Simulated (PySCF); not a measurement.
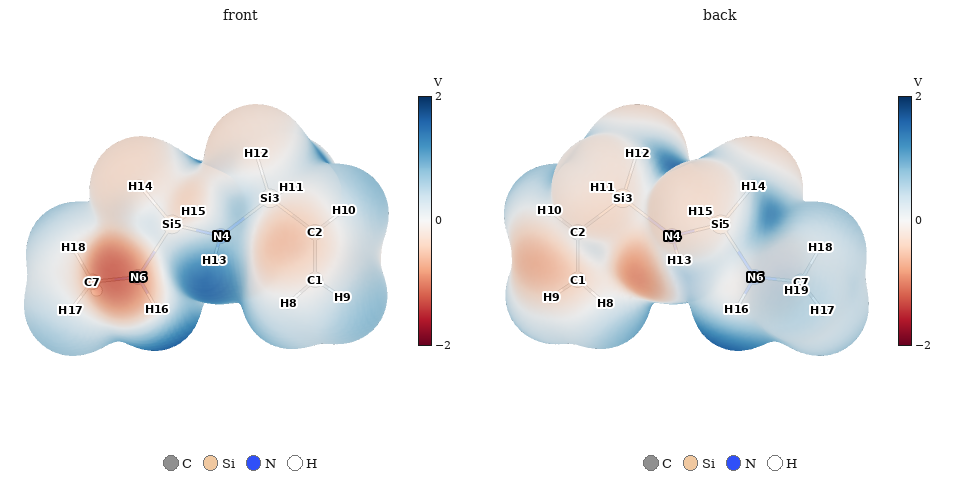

C₃H₁₂N₂Si₂. The electrostatic potential painted on the density surface at 0.002 e/bohr³, seen from the front and from behind; the colour scale runs from red (negative) to blue (positive).

Geometry: GFN2-xTB.

Theory: PBE0/pcSseg-1, SCF density, gas phase, non-relativistic (PySCF).

```yaml
atoms:
  - { symbol: C, position_ang: [-3.3523, -0.5943, -0.9063] }
  - { symbol: C, position_ang: [-3.2563, 0.5474, -0.2448] }
  - { symbol: Si, position_ang: [-1.7077, 1.2103, 0.5970] }
  - { symbol: N, position_ang: [-0.3552, 0.3160, 0.0102] }
  - { symbol: Si, position_ang: [1.2742, 0.4283, 0.5760] }
  - { symbol: N, position_ang: [2.1025, -0.7771, -0.3266] }
  - { symbol: C, position_ang: [3.5245, -0.9765, -0.2054] }
  - { symbol: H, position_ang: [-2.5057, -1.2528, -1.0209] }
  - { symbol: H, position_ang: [-4.2721, -0.9328, -1.3608] }
  - { symbol: H, position_ang: [-4.1446, 1.1614, -0.1562] }
  - { symbol: H, position_ang: [-1.7712, 1.0036, 2.0461] }
  - { symbol: H, position_ang: [-1.5894, 2.6503, 0.3131] }
  - { symbol: H, position_ang: [-0.4457, -0.0245, -0.9338] }
  - { symbol: H, position_ang: [1.9404, 1.6935, 0.2451] }
  - { symbol: H, position_ang: [1.2129, 0.2625, 2.0339] }
  - { symbol: H, position_ang: [1.6212, -1.6518, -0.4782] }
  - { symbol: H, position_ang: [3.9125, -1.4793, -1.0936] }
  - { symbol: H, position_ang: [4.0049, -0.0049, -0.1179] }
  - { symbol: H, position_ang: [3.7972, -1.5701, 0.6748] }
```

Which sites attract a positive test charge, and which a negative one?

Answer. A positive charge is drawn to the negative regions and a negative charge to the positive ones. The most negative region (about −1.1 V, or −25 kcal/mol for a unit charge) lies over N6, the most positive (about +1.5 V, or +35 kcal/mol for a unit charge) over Si3, Si5, H13 and H16. N6 is a likely acceptor of a hydrogen bond.

Timing: the PBE0/pcSseg-1 NMR shielding run behind this (19 atoms in its input) took 74 s of wall time on one thread of Arm Neoverse N1, with a peak memory of 0.82 GiB. The host was shared with other jobs, which can slow a run.
